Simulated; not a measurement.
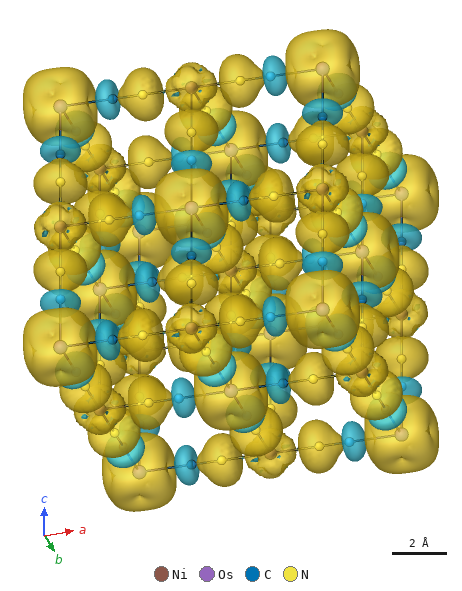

NiOsC6N6. Isosurfaces of the spin density (up minus down) at +0.004 (yellow) and −0.004 e/Å³ (cyan), seen at an oblique angle. Sticks mark near contacts.

Space group Fm-3m; a structure generated by program, which may or may not match a known phase; spin-polarised.

Theory: DFT PBE, scalar-relativistic, plane waves, PAW.

In a PAW calculation such maps are meaningful between the atoms, not at the nuclei.

NiOsC6N6, 56 atoms, a = 10.18 Å, b = 10.18 Å, c = 10.18 Å, α = 90.00°, β = 90.00°, γ = 90.00°.

Q: Which atoms carry the moments, and with what signs?

A: The largest spin moments sit on Ni: +0.4 μB (×4) in one cell of 56 atoms, with smaller moments on other sites: Os (up to +0.19 μB): parallel main moments (a ferromagnetic arrangement) in this solution. The cell of the calculation (14 atoms) carries 1.0 μB of net spin moment.

Timing: the PBE cell relaxation behind this (14 atoms in its input) took 1.9 min of wall time on one thread of Intel Xeon 6975P-C (Granite Rapids), with a peak memory of 0.86 GiB. The host was shared with other jobs. The program was a development build.
